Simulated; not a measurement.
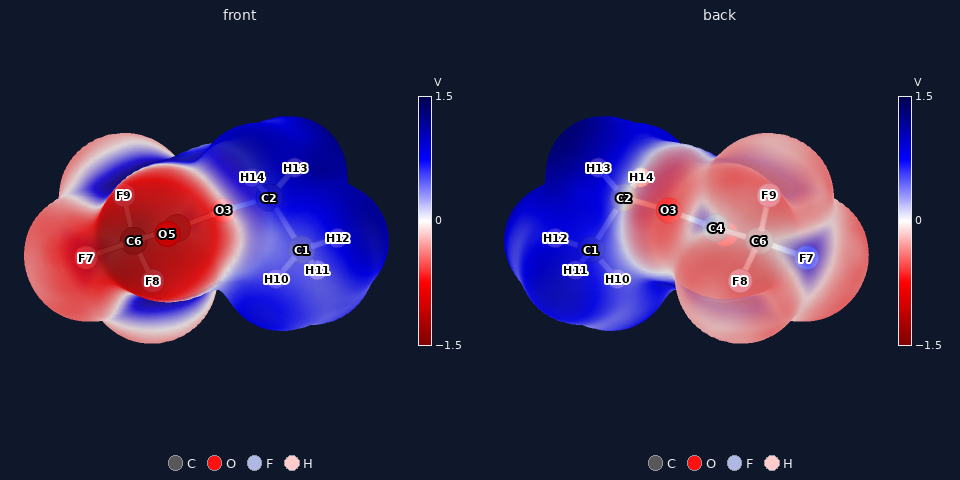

Figure 1: C4H5F3O2. The electrostatic potential painted on the density surface at 0.002 e/bohr³, seen from the front and from behind; the colour scale runs from red (negative) to blue (positive).

Geometry: PBE0-D4/def2-TZVP.

All numbers below come from an electronic-structure code, RKS PBE0-D4/def2-TZVPP.

Input file:

```
crystal:
  periodic: [false, false, false]
  atoms:
    - {symbol: C, position_ang: [-0.369051, -0.259419, -2.034098]}
    - {symbol: C, position_ang: [-0.198219, 0.896218, -1.081900]}
    - {symbol: O, position_ang: [-0.440604, 0.485379, 0.279440]}
    - {symbol: C, position_ang: [0.576209, -0.058393, 0.918169]}
    - {symbol: O, position_ang: [1.683752, -0.237014, 0.509740]}
    - {symbol: C, position_ang: [0.132073, -0.458031, 2.343511]}
    - {symbol: F, position_ang: [1.142185, -0.987880, 3.010651]}
    - {symbol: F, position_ang: [-0.855598, -1.353284, 2.287726]}
    - {symbol: F, position_ang: [-0.308236, 0.606355, 3.015185]}
    - {symbol: H, position_ang: [0.380847, -1.030128, -1.851953]}
    - {symbol: H, position_ang: [-1.363085, -0.699291, -1.937024]}
    - {symbol: H, position_ang: [-0.249807, 0.095066, -3.060298]}
    - {symbol: H, position_ang: [-0.935068, 1.678996, -1.258014]}
    - {symbol: H, position_ang: [0.804622, 1.321437, -1.141116]}
basis:
  gaussian: {orbitals: def2-TZVPP}
hamiltonian: {xc: pbe0, dispersion: d4}
output: {orbitals: {seedname: orbitals}}
```

Run with:

```sh
dft run in.yaml --threads 2 --pin off --events-out ev --progress --plain --max-ram 20480MiB --backend cuda --devices 0, --max-vram 18GiB
```

Question: Which sites attract a positive test charge, and which a negative one?

Answer: A positive charge is drawn to the negative regions and a negative charge to the positive ones. The most negative region (about −1.4 V) lies over O5, the most positive (about +1.3 V) over C4 and H13. O5 is a likely acceptor of a hydrogen bond.

The PBE0-D4/def2-TZVPP single point behind this (14 atoms in its input) needed 2.4 s of wall time on one NVIDIA H100 GPU, with 2 threads of AMD EPYC 7R13. The host and GPU were shared, so the time is rough. The program was a development build.
